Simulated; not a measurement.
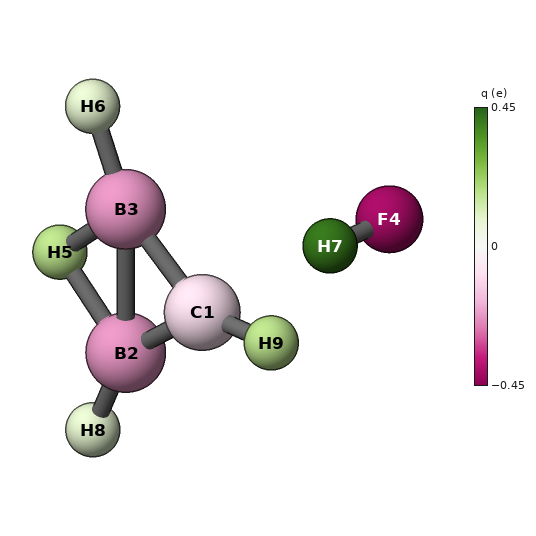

Atoms are coloured by their Mulliken charges. The computed structure is the end point of a PBE0-D4/def2-TZVP optimisation. No frequency run is at hand to confirm it as a minimum. Properties computed with RKS PBE0-D4/def2-TZVP.

### Which atom carries the highest charge (most positive or least negative)?

H7 (0.41 e).

### And the lowest?

F4 (−0.40 e).

List the Mulliken charges.

| atom | value (e) |
| --- | --- |
| C1 | −0.08 |
| B2 | −0.22 |
| B3 | −0.22 |
| F4 | −0.40 |
| H5 | 0.17 |
| H6 | 0.09 |
| H7 | 0.41 |
| H8 | 0.09 |
| H9 | 0.17 |

Mulliken values depend strongly on the basis set and can even reverse the polarity of a bond.

The PBE0-D4/def2-TZVP run behind this (9 atoms in its input) took 32 s on 2 threads of Arm Neoverse V1. The host was shared, and the program was a development build.
